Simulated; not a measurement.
# Molecular dynamics of SnH₂Cl₂ (part 1 of 3)

- system: SnH₂Cl₂
- method: RKS PBE/def2-SVP

It belongs to a series of runs on one base structure; here: dynamics from the highest image of the converged band. Figures and captions count atoms from 1; the log counts them from 0 in places.

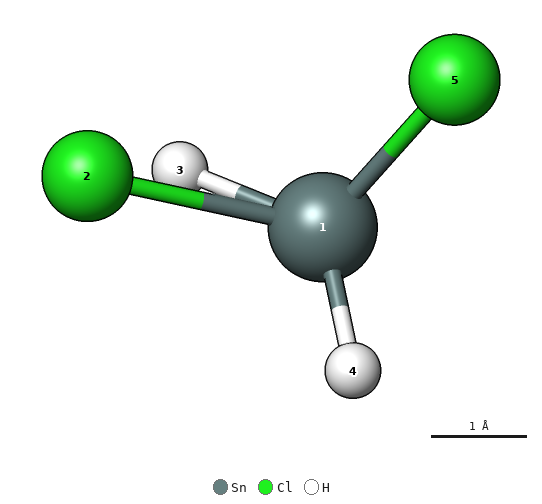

Figure 1. The structure as given in the input (ball-and-stick view, seen at a tilt; atoms are numbered from 1 in the order of the input). Sticks mark near contacts.

Key numbers:

- outcome: finished
- mean temperature over the second half: 2153 K
- trajectory: 200 steps, 100 fs
- ensemble: nve
- temperature in the input: 100.0 K
- time step: 0.5 fs
- potential energy (last step): −30892.0175 eV
- mean-field energy (last step): −30892.0175 eV
- largest force (length of the vector) (last step): 2.380 eV/Å
- hardware: 1 thread of Arm Neoverse V2, 24 GiB of memory available, shared host
- wall time: 5.6 min
- peak memory: 0.11 GiB

Notes:

So short a trajectory is not equilibrated.

The input:
```yaml
crystal:
  periodic: [false, false, false]
  atoms:
    - { symbol: Sn, position_ang: [0.279053, 0.071809, -0.413019] }
    - { symbol: Cl, position_ang: [1.265194, -0.008146, 2.043608] }
    - { symbol: H, position_ang: [1.901414, -0.091878, 0.33809] }
    - { symbol: H, position_ang: [-0.894382, 1.35955, -0.294059] }
    - { symbol: Cl, position_ang: [-1.074279, -1.878135, -0.629318] }
basis:
  gaussian: { orbitals: def2-SVP }
hamiltonian:
  xc: pbe
md:
  timestep: 0.5
  n_steps: 200
  ensemble: nve
  temperature: 100.0
  initial_velocities: maxwell_boltzmann
  seed: 3913
```

Launched with:
```bash
dft run input.yaml --threads 1 --pin off --max-ram 2048MiB --backend cpu --events-out ev --progress --plain --runs-dir out
```

What the program printed:
```
Engine: dft, aarch64-unknown-linux-gnu
Functional definition: PBE
  parameter kappa = 0.804
  parameter beta = 0.06672455060314922
  exchange = pbe_x(kappa = kappa, mu = beta*pi^2/3)
  correlation = pbe_c(beta = beta)
797 factors; their error is unknown
mean field evaluation 1: about -30890.0215 eV, gradient 2.0e1 eV
mean field evaluation 2: about -30882.6593 eV, gradient 5.0e1 eV
mean field evaluation 4: about -30891.1771 eV, gradient 4.7e0 eV
mean field evaluation 8: about -30891.2376 eV, gradient 8.0e-2 eV
mean field -30891.23765914 eV, -1135.2320451403 hartree, gradient 5.4e-5 eV, S^2 0.000000; 0 other end points of the search recorded, 0 dependent functions left out
the calculation of the forces begins
reference -30891.23769324 eV, -1135.2320463936 hartree; 29, 29 occupied and 43, 43 virtual orbitals, 797 factors
md step     0: t =     0.00 fs  T =   100.0 K  F+E_penalty+E_count = -30891.23765914 eV  E_kin = 0.038778 eV  conserved = -30891.19888114 eV  (25 SCF iters)
these checks for a lower state are left out or cut short: starts, cluster_reference, orbital_swaps, neighbouring_geometries, increment
797 factors; their error is unknown
mean field evaluation 16: about -30891.2648 eV, gradient 2.5e-1 eV
mean field -30891.23749604 eV, -1135.2320391467 hartree, gradient 2.2e-5 eV, S^2 0.000000; 0 other end points of the search recorded, 0 dependent functions left out
the calculation of the forces begins
reference -30891.23753014 eV, -1135.2320404000 hartree; 29, 29 occupied and 43, 43 virtual orbitals, 797 factors
md step     1: t =     0.50 fs  T =    99.6 K  F+E_penalty+E_count = -30891.23749604 eV  E_kin = 0.038615 eV  conserved = -30891.19888057 eV  (28 SCF iters)
[... from here on the SCF iterations and repeated set-up lines of each step are left out, up to the last step ...]
md step     2: t =     1.00 fs  T =    98.3 K  F+E_penalty+E_count = -30891.23701108 eV  E_kin = 0.038132 eV  conserved = -30891.19887873 eV  (27 SCF iters)
md step     3: t =     1.50 fs  T =    96.3 K  F+E_penalty+E_count = -30891.23623407 eV  E_kin = 0.037358 eV  conserved = -30891.19887578 eV  (28 SCF iters)
md step     4: t =     2.00 fs  T =    93.7 K  F+E_penalty+E_count = -30891.23521279 eV  E_kin = 0.036341 eV  conserved = -30891.19887201 eV  (28 SCF iters)
md step     5: t =     2.50 fs  T =    90.6 K  F+E_penalty+E_count = -30891.23400797 eV  E_kin = 0.035140 eV  conserved = -30891.19886788 eV  (22 SCF iters)
md step     6: t =     3.00 fs  T =    87.2 K  F+E_penalty+E_count = -30891.23268716 eV  E_kin = 0.033823 eV  conserved = -30891.19886368 eV  (23 SCF iters)
md step     7: t =     3.50 fs  T =    83.7 K  F+E_penalty+E_count = -30891.23131849 eV  E_kin = 0.032459 eV  conserved = -30891.19885960 eV  (23 SCF iters)
md step     8: t =     4.00 fs  T =    80.2 K  F+E_penalty+E_count = -30891.22996544 eV  E_kin = 0.031109 eV  conserved = -30891.19885632 eV  (23 SCF iters)
md step     9: t =     4.50 fs  T =    76.9 K  F+E_penalty+E_count = -30891.22868055 eV  E_kin = 0.029827 eV  conserved = -30891.19885395 eV  (20 SCF iters)
md step    10: t =     5.00 fs  T =    73.9 K  F+E_penalty+E_count = -30891.22750196 eV  E_kin = 0.028649 eV  conserved = -30891.19885263 eV  (20 SCF iters)
md step    11: t =     5.50 fs  T =    71.2 K  F+E_penalty+E_count = -30891.22645064 eV  E_kin = 0.027598 eV  conserved = -30891.19885249 eV  (20 SCF iters)
md step    12: t =     6.00 fs  T =    68.8 K  F+E_penalty+E_count = -30891.22552906 eV  E_kin = 0.026676 eV  conserved = -30891.19885347 eV  (20 SCF iters)
md step    13: t =     6.50 fs  T =    66.7 K  F+E_penalty+E_count = -30891.22472175 eV  E_kin = 0.025866 eV  conserved = -30891.19885548 eV  (22 SCF iters)
md step    14: t =     7.00 fs  T =    64.8 K  F+E_penalty+E_count = -30891.22399715 eV  E_kin = 0.025139 eV  conserved = -30891.19885822 eV  (22 SCF iters)
md step    15: t =     7.50 fs  T =    63.1 K  F+E_penalty+E_count = -30891.22331133 eV  E_kin = 0.024450 eV  conserved = -30891.19886145 eV  (22 SCF iters)
md step    16: t =     8.00 fs  T =    61.2 K  F+E_penalty+E_count = -30891.22261267 eV  E_kin = 0.023748 eV  conserved = -30891.19886481 eV  (29 SCF iters)
md step    17: t =     8.50 fs  T =    59.3 K  F+E_penalty+E_count = -30891.22184739 eV  E_kin = 0.022980 eV  conserved = -30891.19886772 eV  (29 SCF iters)
md step    18: t =     9.00 fs  T =    57.0 K  F+E_penalty+E_count = -30891.22096664 eV  E_kin = 0.022096 eV  conserved = -30891.19887017 eV  (29 SCF iters)
md step    19: t =     9.50 fs  T =    54.3 K  F+E_penalty+E_count = -30891.21993152 eV  E_kin = 0.021060 eV  conserved = -30891.19887163 eV  (29 SCF iters)
md step    20: t =    10.00 fs  T =    51.2 K  F+E_penalty+E_count = -30891.21871965 eV  E_kin = 0.019848 eV  conserved = -30891.19887201 eV  (27 SCF iters)
md step    21: t =    10.50 fs  T =    47.6 K  F+E_penalty+E_count = -30891.21732837 eV  E_kin = 0.018458 eV  conserved = -30891.19887079 eV  (29 SCF iters)
md step    22: t =    11.00 fs  T =    43.6 K  F+E_penalty+E_count = -30891.21577809 eV  E_kin = 0.016910 eV  conserved = -30891.19886817 eV  (28 SCF iters)
md step    23: t =    11.50 fs  T =    39.3 K  F+E_penalty+E_count = -30891.21411134 eV  E_kin = 0.015247 eV  conserved = -30891.19886442 eV  (29 SCF iters)
md step    24: t =    12.00 fs  T =    34.9 K  F+E_penalty+E_count = -30891.21238963 eV  E_kin = 0.013530 eV  conserved = -30891.19885971 eV  (29 SCF iters)
md step    25: t =    12.50 fs  T =    30.5 K  F+E_penalty+E_count = -30891.21068834 eV  E_kin = 0.011834 eV  conserved = -30891.19885462 eV  (23 SCF iters)
md step    26: t =    13.00 fs  T =    26.4 K  F+E_penalty+E_count = -30891.20908866 eV  E_kin = 0.010239 eV  conserved = -30891.19884972 eV  (19 SCF iters)
md step    27: t =    13.50 fs  T =    22.8 K  F+E_penalty+E_count = -30891.20766873 eV  E_kin = 0.008823 eV  conserved = -30891.19884558 eV  (20 SCF iters)
md step    28: t =    14.00 fs  T =    19.7 K  F+E_penalty+E_count = -30891.20649466 eV  E_kin = 0.007652 eV  conserved = -30891.19884267 eV  (19 SCF iters)
md step    29: t =    14.50 fs  T =    17.5 K  F+E_penalty+E_count = -30891.20561281 eV  E_kin = 0.006771 eV  conserved = -30891.19884133 eV  (20 SCF iters)
md step    30: t =    15.00 fs  T =    16.0 K  F+E_penalty+E_count = -30891.20504448 eV  E_kin = 0.006203 eV  conserved = -30891.19884171 eV  (20 SCF iters)
md step    31: t =    15.50 fs  T =    15.3 K  F+E_penalty+E_count = -30891.20478385 eV  E_kin = 0.005940 eV  conserved = -30891.19884378 eV  (19 SCF iters)
md step    32: t =    16.00 fs  T =    15.3 K  F+E_penalty+E_count = -30891.20479913 eV  E_kin = 0.005952 eV  conserved = -30891.19884710 eV  (20 SCF iters)
md step    33: t =    16.50 fs  T =    16.0 K  F+E_penalty+E_count = -30891.20503772 eV  E_kin = 0.006186 eV  conserved = -30891.19885129 eV  (20 SCF iters)
md step    34: t =    17.00 fs  T =    17.0 K  F+E_penalty+E_count = -30891.20543310 eV  E_kin = 0.006577 eV  conserved = -30891.19885580 eV  (20 SCF iters)
md step    35: t =    17.50 fs  T =    18.2 K  F+E_penalty+E_count = -30891.20591355 eV  E_kin = 0.007053 eV  conserved = -30891.19886008 eV  (20 SCF iters)
md step    36: t =    18.00 fs  T =    19.5 K  F+E_penalty+E_count = -30891.20641078 eV  E_kin = 0.007547 eV  conserved = -30891.19886364 eV  (29 SCF iters)
md step    37: t =    18.50 fs  T =    20.6 K  F+E_penalty+E_count = -30891.20686767 eV  E_kin = 0.008002 eV  conserved = -30891.19886610 eV  (28 SCF iters)
md step    38: t =    19.00 fs  T =    21.6 K  F+E_penalty+E_count = -30891.20724396 eV  E_kin = 0.008377 eV  conserved = -30891.19886730 eV  (29 SCF iters)
md step    39: t =    19.50 fs  T =    22.3 K  F+E_penalty+E_count = -30891.20751929 eV  E_kin = 0.008652 eV  conserved = -30891.19886702 eV  (30 SCF iters)
md step    40: t =    20.00 fs  T =    22.8 K  F+E_penalty+E_count = -30891.20769455 eV  E_kin = 0.008829 eV  conserved = -30891.19886573 eV  (30 SCF iters)
md step    41: t =    20.50 fs  T =    23.0 K  F+E_penalty+E_count = -30891.20778906 eV  E_kin = 0.008926 eV  conserved = -30891.19886350 eV  (30 SCF iters)
md step    42: t =    21.00 fs  T =    23.1 K  F+E_penalty+E_count = -30891.20783761 eV  E_kin = 0.008977 eV  conserved = -30891.19886063 eV  (23 SCF iters)
md step    43: t =    21.50 fs  T =    23.3 K  F+E_penalty+E_count = -30891.20788532 eV  E_kin = 0.009028 eV  conserved = -30891.19885749 eV  (27 SCF iters)
md step    44: t =    22.00 fs  T =    23.5 K  F+E_penalty+E_count = -30891.20798201 eV  E_kin = 0.009128 eV  conserved = -30891.19885442 eV  (23 SCF iters)
md step    45: t =    22.50 fs  T =    24.0 K  F+E_penalty+E_count = -30891.20817651 eV  E_kin = 0.009325 eV  conserved = -30891.19885172 eV  (19 SCF iters)
md step    46: t =    23.00 fs  T =    24.9 K  F+E_penalty+E_count = -30891.20851157 eV  E_kin = 0.009662 eV  conserved = -30891.19884973 eV  (20 SCF iters)
md step    47: t =    23.50 fs  T =    26.2 K  F+E_penalty+E_count = -30891.20901940 eV  E_kin = 0.010171 eV  conserved = -30891.19884858 eV  (20 SCF iters)
md step    48: t =    24.00 fs  T =    28.0 K  F+E_penalty+E_count = -30891.20971866 eV  E_kin = 0.010870 eV  conserved = -30891.19884839 eV  (20 SCF iters)
md step    49: t =    24.50 fs  T =    30.3 K  F+E_penalty+E_count = -30891.21061260 eV  E_kin = 0.011763 eV  conserved = -30891.19884918 eV  (20 SCF iters)
md step    50: t =    25.00 fs  T =    33.1 K  F+E_penalty+E_count = -30891.21168888 eV  E_kin = 0.012838 eV  conserved = -30891.19885097 eV  (20 SCF iters)
md step    51: t =    25.50 fs  T =    36.3 K  F+E_penalty+E_count = -30891.21292024 eV  E_kin = 0.014067 eV  conserved = -30891.19885342 eV  (20 SCF iters)
md step    52: t =    26.00 fs  T =    39.7 K  F+E_penalty+E_count = -30891.21426753 eV  E_kin = 0.015411 eV  conserved = -30891.19885641 eV  (23 SCF iters)
md step    53: t =    26.50 fs  T =    43.4 K  F+E_penalty+E_count = -30891.21568293 eV  E_kin = 0.016823 eV  conserved = -30891.19885963 eV  (23 SCF iters)
md step    54: t =    27.00 fs  T =    47.1 K  F+E_penalty+E_count = -30891.21711468 eV  E_kin = 0.018252 eV  conserved = -30891.19886277 eV  (23 SCF iters)
md step    55: t =    27.50 fs  T =    50.7 K  F+E_penalty+E_count = -30891.21851225 eV  E_kin = 0.019647 eV  conserved = -30891.19886549 eV  (23 SCF iters)
md step    56: t =    28.00 fs  T =    54.1 K  F+E_penalty+E_count = -30891.21983175 eV  E_kin = 0.020964 eV  conserved = -30891.19886748 eV  (29 SCF iters)
md step    57: t =    28.50 fs  T =    57.2 K  F+E_penalty+E_count = -30891.22104097 eV  E_kin = 0.022172 eV  conserved = -30891.19886847 eV  (29 SCF iters)
md step    58: t =    29.00 fs  T =    60.0 K  F+E_penalty+E_count = -30891.22212364 eV  E_kin = 0.023255 eV  conserved = -30891.19886826 eV  (28 SCF iters)
md step    59: t =    29.50 fs  T =    62.4 K  F+E_penalty+E_count = -30891.22308232 eV  E_kin = 0.024216 eV  conserved = -30891.19886681 eV  (28 SCF iters)
md step    60: t =    30.00 fs  T =    64.7 K  F+E_penalty+E_count = -30891.22393945 eV  E_kin = 0.025075 eV  conserved = -30891.19886416 eV  (28 SCF iters)
md step    61: t =    30.50 fs  T =    66.7 K  F+E_penalty+E_count = -30891.22473632 eV  E_kin = 0.025876 eV  conserved = -30891.19886051 eV  (27 SCF iters)
md step    62: t =    31.00 fs  T =    68.8 K  F+E_penalty+E_count = -30891.22553003 eV  E_kin = 0.026674 eV  conserved = -30891.19885617 eV  (23 SCF iters)
md step    63: t =    31.50 fs  T =    71.0 K  F+E_penalty+E_count = -30891.22638863 eV  E_kin = 0.027537 eV  conserved = -30891.19885157 eV  (23 SCF iters)
md step    64: t =    32.00 fs  T =    73.6 K  F+E_penalty+E_count = -30891.22738501 eV  E_kin = 0.028538 eV  conserved = -30891.19884715 eV  (23 SCF iters)
md step    65: t =    32.50 fs  T =    76.7 K  F+E_penalty+E_count = -30891.22859022 eV  E_kin = 0.029747 eV  conserved = -30891.19884311 eV  (23 SCF iters)
md step    66: t =    33.00 fs  T =    80.5 K  F+E_penalty+E_count = -30891.23006820 eV  E_kin = 0.031228 eV  conserved = -30891.19883984 eV  (23 SCF iters)
md step    67: t =    33.50 fs  T =    85.2 K  F+E_penalty+E_count = -30891.23187121 eV  E_kin = 0.033034 eV  conserved = -30891.19883744 eV  (26 SCF iters)
md step    68: t =    34.00 fs  T =    90.8 K  F+E_penalty+E_count = -30891.23403814 eV  E_kin = 0.035202 eV  conserved = -30891.19883595 eV  (26 SCF iters)
md step    69: t =    34.50 fs  T =    97.4 K  F+E_penalty+E_count = -30891.23659507 eV  E_kin = 0.037760 eV  conserved = -30891.19883498 eV  (26 SCF iters)
md step    70: t =    35.00 fs  T =   105.0 K  F+E_penalty+E_count = -30891.23955942 eV  E_kin = 0.040725 eV  conserved = -30891.19883422 eV  (26 SCF iters)
md step    71: t =    35.50 fs  T =   113.8 K  F+E_penalty+E_count = -30891.24294540 eV  E_kin = 0.044112 eV  conserved = -30891.19883323 eV  (26 SCF iters)
md step    72: t =    36.00 fs  T =   123.6 K  F+E_penalty+E_count = -30891.24677137 eV  E_kin = 0.047940 eV  conserved = -30891.19883152 eV  (26 SCF iters)
md step    73: t =    36.50 fs  T =   134.7 K  F+E_penalty+E_count = -30891.25106741 eV  E_kin = 0.052239 eV  conserved = -30891.19882864 eV  (25 SCF iters)
md step    74: t =    37.00 fs  T =   147.1 K  F+E_penalty+E_count = -30891.25588233 eV  E_kin = 0.057058 eV  conserved = -30891.19882434 eV  (25 SCF iters)
md step    75: t =    37.50 fs  T =   161.1 K  F+E_penalty+E_count = -30891.26128879 eV  E_kin = 0.062471 eV  conserved = -30891.19881816 eV  (24 SCF iters)
md step    76: t =    38.00 fs  T =   176.8 K  F+E_penalty+E_count = -30891.26738747 eV  E_kin = 0.068577 eV  conserved = -30891.19881032 eV  (25 SCF iters)
md step    77: t =    38.50 fs  T =   194.7 K  F+E_penalty+E_count = -30891.27430723 eV  E_kin = 0.075506 eV  conserved = -30891.19880081 eV  (24 SCF iters)
md step    78: t =    39.00 fs  T =   215.1 K  F+E_penalty+E_count = -30891.28220435 eV  E_kin = 0.083415 eV  conserved = -30891.19878984 eV  (25 SCF iters)
md step    79: t =    39.50 fs  T =   238.5 K  F+E_penalty+E_count = -30891.29125934 eV  E_kin = 0.092482 eV  conserved = -30891.19877773 eV  (24 SCF iters)
md step    80: t =    40.00 fs  T =   265.4 K  F+E_penalty+E_count = -30891.30167236 eV  E_kin = 0.102908 eV  conserved = -30891.19876485 eV  (25 SCF iters)
md step    81: t =    40.50 fs  T =   296.3 K  F+E_penalty+E_count = -30891.31365777 eV  E_kin = 0.114906 eV  conserved = -30891.19875160 eV  (25 SCF iters)
md step    82: t =    41.00 fs  T =   331.9 K  F+E_penalty+E_count = -30891.32743831 eV  E_kin = 0.128700 eV  conserved = -30891.19873838 eV  (25 SCF iters)
md step    83: t =    41.50 fs  T =   372.7 K  F+E_penalty+E_count = -30891.34323926 eV  E_kin = 0.144514 eV  conserved = -30891.19872561 eV  (25 SCF iters)
md step    84: t =    42.00 fs  T =   419.2 K  F+E_penalty+E_count = -30891.36128276 eV  E_kin = 0.162569 eV  conserved = -30891.19871364 eV  (27 SCF iters)
md step    85: t =    42.50 fs  T =   472.1 K  F+E_penalty+E_count = -30891.38178256 eV  E_kin = 0.183080 eV  conserved = -30891.19870292 eV  (27 SCF iters)
md step    86: t =    43.00 fs  T =   531.9 K  F+E_penalty+E_count = -30891.40493866 eV  E_kin = 0.206245 eV  conserved = -30891.19869375 eV  (27 SCF iters)
md step    87: t =    43.50 fs  T =   598.9 K  F+E_penalty+E_count = -30891.43093257 eV  E_kin = 0.232246 eV  conserved = -30891.19868664 eV  (27 SCF iters)
```
